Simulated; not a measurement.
# Calculations on CH₉NOSi₂

### Relaxation

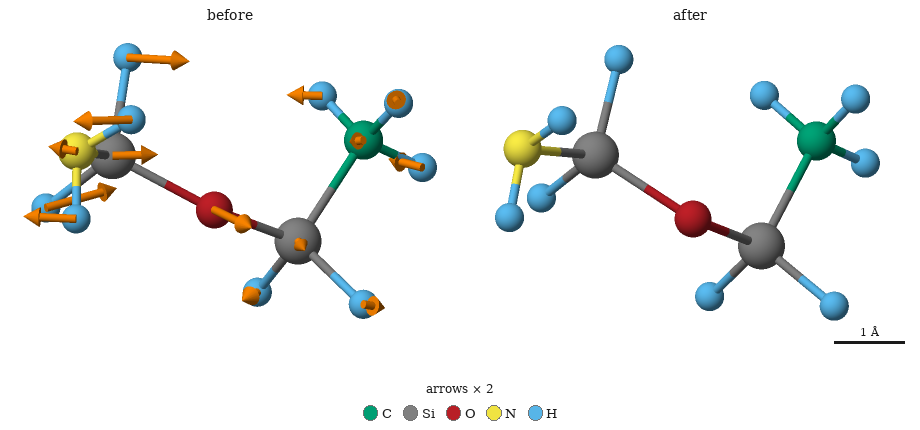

The structure of CH9NOSi2 before (left) and after (right) a relaxation, at one scale. The orange arrows give the displacements, magnified 2 times.

The picture is a ball-and-stick view, seen from a free direction.

The run was meant to prepare an end point of a later path (torsion) calculation, from a guessed geometry; whether the relaxed structure still is that end point isn't judged here.

The calculation used an electronic-structure code, RKS PBE-D4/STO-3G. Settings: no spin polarisation; force threshold 0.015 eV/Å; at most 40 steps.

Q: What changed between the two?

A: The atom that moves furthest after the best rigid fit is an H atom (0.59 Å). By element the largest moves are H 0.59 Å, O 0.52 Å, Si 0.33 Å, N 0.23 Å, C 0.16 Å. Among the contacts that change: N–Si 1.619 → 1.784 Å, O–Si 1.632 → 1.714 Å, H–Si 1.535 → 1.464 Å, C–H 1.170 → 1.103 Å. Among the angles between lasting bonds that change: Si–O–Si 142.7° → 114.8°, O–Si–H 107.3° → 111.7°, Si–N–H 104.3° → 108.3°. The energy falls by 1.146 eV in 13 geometry steps. The largest force component goes from 7.7 to 0.01 eV/Å. The run took 20 s on 1 thread of AMD EPYC 9R45 96-Core Processor (Zen 5) (shared host), peak memory 0.17 GiB.

Limits of the set-up: STO-3G is a minimal basis, so the numbers are rough.

### Relaxation

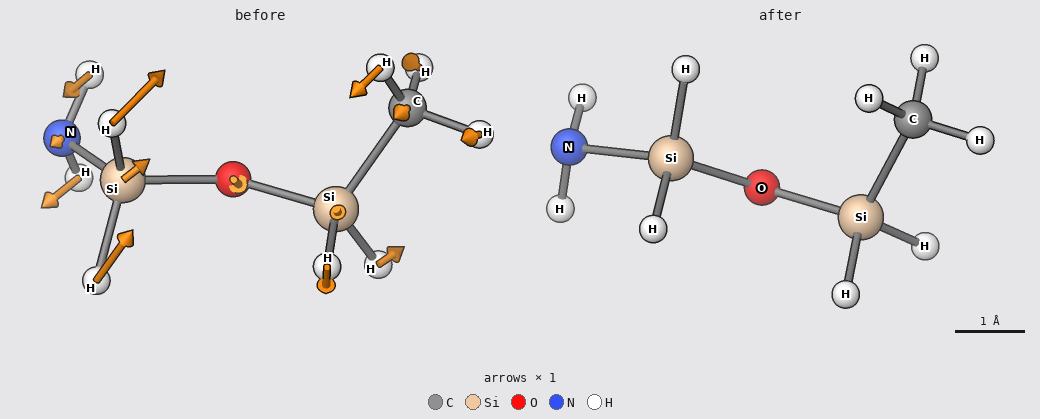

The structure of CH$_{9}$NOSi$_{2}$ before (left) and after (right) a relaxation, at one scale. The orange arrows give the displacements, at their true length.

The picture is a ball-and-stick view, seen at a tilt.

The run was meant to prepare an end point of a later path (torsion) calculation, from a guessed geometry; whether the relaxed structure still is that end point isn't judged here.

Theory: RKS PBE-D4/STO-3G. Settings: no spin polarisation; force threshold 0.015 eV/Å; at most 40 steps.

Summarise the run.

Answer. The atom that moves furthest after the best rigid fit is an H atom (1.26 Å). Largest moves by element: H 1.26 Å, O 0.64 Å, Si 0.52 Å, C 0.42 Å, N 0.28 Å. Some distances before and after: N–Si 1.619 → 1.784 Å, O–Si 1.632 → 1.714 Å, H–Si 1.535 → 1.465 Å, C–H 1.170 → 1.103 Å. Among the angles between lasting bonds that change: Si–O–Si 142.7° → 114.8°, O–Si–H 107.3° → 111.7°, H–C–H 111.7° → 107.8°. Among other motions, groups turn about O–Si by about 50°. The energy falls by 112.0 kJ/mol in 19 geometry steps. The largest force component goes from 7.5 to 0.0079 eV/Å. Cost: 28 s on 1 thread of AMD EPYC 9R45 96-Core Processor (Zen 5) (shared host), peak memory 0.17 GiB.

Limits of the set-up: STO-3G is a minimal basis, so the numbers are rough.

### Path

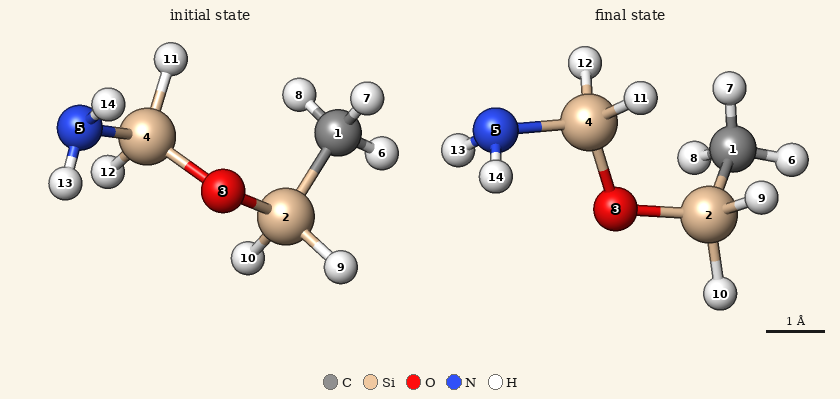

The two relaxed end points of a path for CH$_{9}$NOSi$_{2}$. The picture is a ball-and-stick view, seen at a tilt.

The calculation used RKS PBE-D4/STO-3G.

Run with 7 movable images; climbing image; force threshold 0.05 eV/Å; iteration limit 60.

Start:
```xyz
14

C    -1.8654    0.7295    1.1423
Si   -0.7491    1.3024   -0.2694
O     0.8228    0.6202   -0.2160
Si    0.8772   -1.0840   -0.4506
N     2.5753   -1.5996   -0.6365
H    -2.8201    1.2814    1.1174
H    -1.4011    0.9097    2.1260
H    -2.1009   -0.3455    1.0735
H    -0.5491    2.7432   -0.1700
H    -1.4286    1.0052   -1.5340
H     0.3383   -1.8066    0.7032
H     0.1567   -1.4863   -1.6610
H     3.0148   -1.0245   -1.4142
H     3.1163   -1.2742    0.2180
```

End:
```xyz
14

C    -2.1771    0.4678    0.5876
Si   -0.6885    1.3541   -0.1644
O     0.4294    0.2949   -0.9166
Si    1.2156   -0.8022    0.1510
N     2.5233   -1.6420   -0.7259
H    -2.9123    1.2058    0.9506
H    -1.8928   -0.1666    1.4433
H    -2.6847   -0.1730   -0.1523
H    -0.0568    2.1508    0.8918
H    -1.1440    2.2495   -1.2208
H     1.8210   -0.1080    1.2899
H     0.2994   -1.8352    0.6374
H     2.1001   -2.1157   -1.5774
H     3.1544   -0.9091   -1.1653
```

### What barrier does the band find between them, and by what path?

The two ends have the same energy, and the highest point, image 5, lies 0.062 eV above the start. The motion is a rotation about the Si2–O3 bond by about 130°. No bond forms or breaks between the ends. Among the angles between lasting bonds that change up to the highest image: O3–Si2–H10 111.8° → 107.8°, Si2–O3–Si4 114.8° → 118.0°. The band converged in 32 iterations. The largest component of the band force went from 640 to 0.023 eV/Å. The climbing image converged on the top of the path. Its vibrational analysis gives one imaginary mode (87i cm⁻¹), as a transition state must have.

Energies of the converged images:

```
image  path (Å)  E (eV)
    0      0.00   0.000
    1      0.58   0.002
    2      1.17   0.008
    3      1.75   0.023
    4      2.34   0.048
    5      2.92   0.062
    6      3.87   0.032
    7      4.82   0.005
    8      5.77   0.000
```

The geometry at the top of the path:

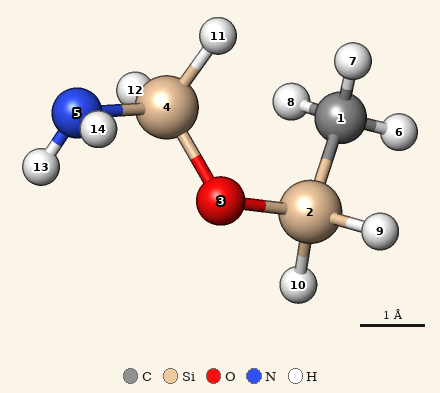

Limits of the set-up: STO-3G is a minimal basis, so the numbers are rough.

Cost: 4.7 min on 1 thread of AMD EPYC 9R45 96-Core Processor (Zen 5) (shared host), peak memory 0.13 GiB.
